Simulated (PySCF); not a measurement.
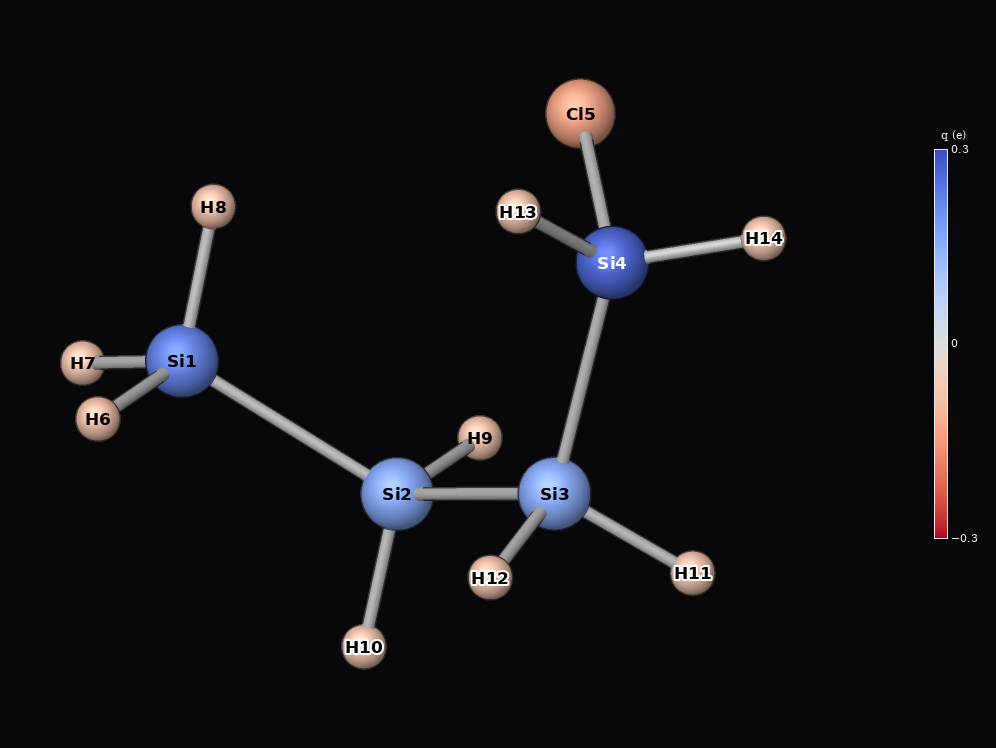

Atoms are coloured by their Hirshfeld charges. The computed structure is the end point of a GFN2-xTB optimisation. No frequency run is at hand to confirm it as a minimum. Properties computed with PBE0/pcSseg-1, gas phase (PySCF 2.14.0).

Give the Hirshfeld charges atom by atom.

| atom | value (e) |
| --- | --- |
| Si1 | 0.21 |
| Si2 | 0.15 |
| Si3 | 0.15 |
| Si4 | 0.26 |
| Cl5 | −0.13 |
| H6 | −0.08 |
| H7 | −0.07 |
| H8 | −0.07 |
| H9 | −0.07 |
| H10 | −0.07 |
| H11 | −0.07 |
| H12 | −0.07 |
| H13 | −0.07 |
| H14 | −0.07 |

The geometry is semi-empirical. Around Si such bond lengths and angles can be off by a tenth of an ångström or more and by several degrees, and values that hang on the shape move with them.

Run time: the PBE0/pcSseg-1 NMR shielding run behind this (14 atoms in its input) took 18 s (wall time) on one thread of Arm Neoverse V1, with a peak memory of 0.8 GiB. The host was shared with other jobs, which can slow a run.
